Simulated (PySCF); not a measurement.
## Electronic structure of C2H7NPSi (SMILES [CH2]/N=C\[SiH2]P) (doublet) in real space

```xyz
12

C    -1.5028   -1.4001   -0.1424
N    -1.4168   -0.5988    0.8479
C    -0.8770    0.5655    1.0212
Si    0.6170    1.2339    0.0941
P     2.0983   -0.4422   -0.1040
H    -1.4079   -1.0807   -1.1770
H    -1.7675   -2.4259    0.0524
H    -1.3109    1.1499    1.8212
H     0.2302    1.7759   -1.2217
H     1.2294    2.2935    0.8968
H     1.3222   -1.2043   -0.9575
H     2.7869    0.1327   -1.1573
```

Geometry: GFN2-xTB.

Computed with PySCF, UKS B3LYP, pcH-1 on C H N P Si, non-relativistic, mean-field spin-orbit, GIAO.

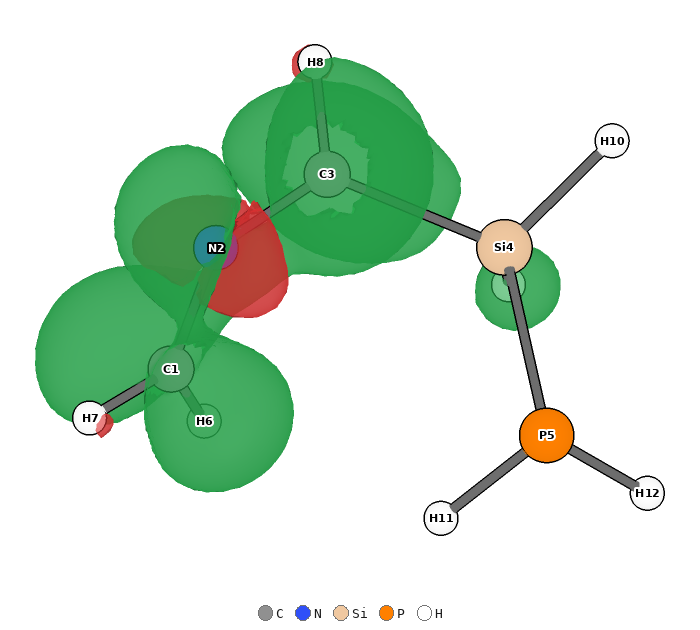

Figure 1. Isosurfaces of the spin density (α minus β) at +0.02 (green) and −0.02 e/Å³ (red), seen across its widest extent.

Describe the spin distribution.

The unpaired spin (1 electron) lies mostly on C3 (about 0.4), C1 (about 0.3) and N2 (about 0.1), in electrons by Hirshfeld's partition.

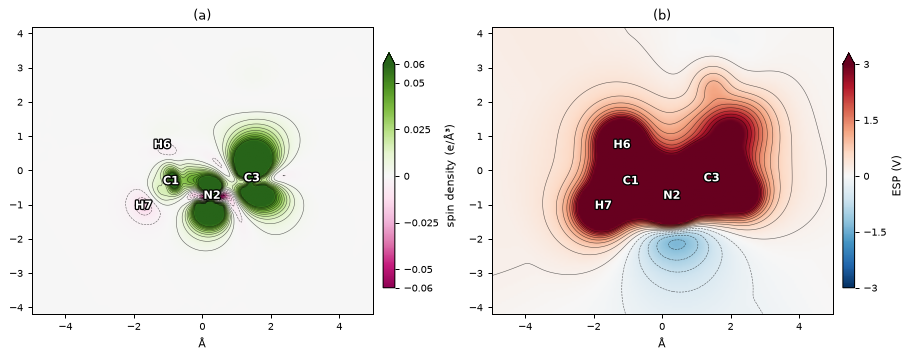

Figure 2. (a) spin density; (b) molecular electrostatic potential on the plane of atoms H6, C1 and H7.

Read the bonding off the picture.

- Atoms in the plane: C, N and H.
- In this plane, outside the dense part of the molecule, the potential is most negative (−1.4 V) near N2.

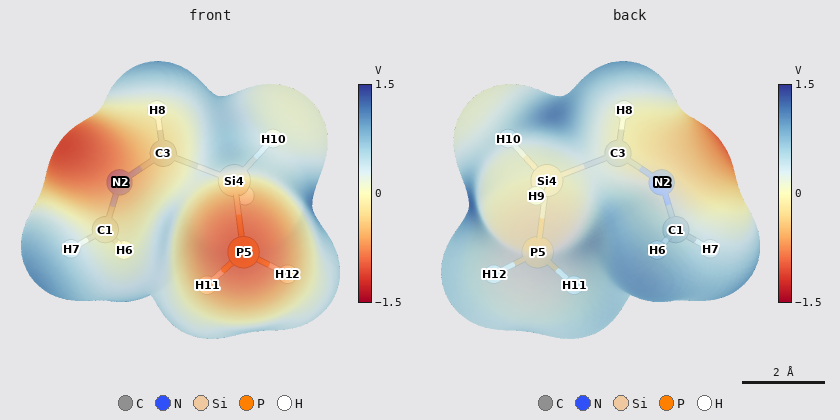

Figure 3. The molecular electrostatic potential painted on the density surface at 0.002 e/bohr³, seen from the front and from behind; red is negative and blue positive.

Where is the surface potential most negative and most positive?

The most negative region (about −1.1 V, or −25 kcal/mol for a unit charge) lies over N2, the most positive (about +1.2 V, or +28 kcal/mol for a unit charge) over Si4. N2 is a likely acceptor of a hydrogen bond.

The PySCF run behind this (12 atoms in its input) took 47 s on one thread of Arm Neoverse V2, with a peak memory of 0.8 GiB. The host was shared with other jobs.
